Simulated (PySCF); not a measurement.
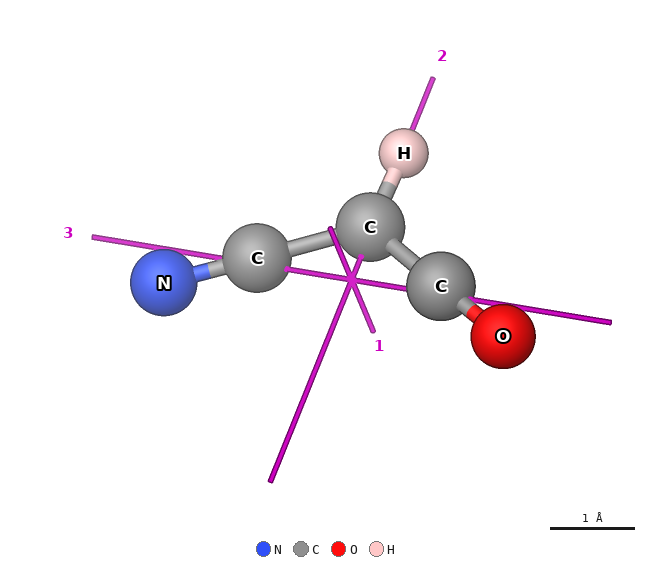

The three principal axes of inertia are drawn and numbered. Atoms fade into the background with distance from the viewer. The geometry was computed by an optimisation with PBE0-D3(BJ)/def2-SVP. No frequency run is at hand to confirm it as a minimum. Masses are those of the most abundant isotopes; constants are for the rigid equilibrium geometry.

Which line is the a axis (least moment of inertia), which b and which c?

a is line 3, b is line 2, c is line 1; the moments are 16.9, 181, 198 u Å².

Classify the rotor and give the rotational constants (MHz).

An asymmetric top (Cs): A = 29933, B = 2787, C = 2549 MHz. Ray's parameter κ is −0.98, close to the prolate limit.

Run time: the PBE0-D3(BJ)/def2-SVP geometry optimisation behind this (6 atoms in its input) needed 8.1 s of wall time on one thread (processor not recorded).
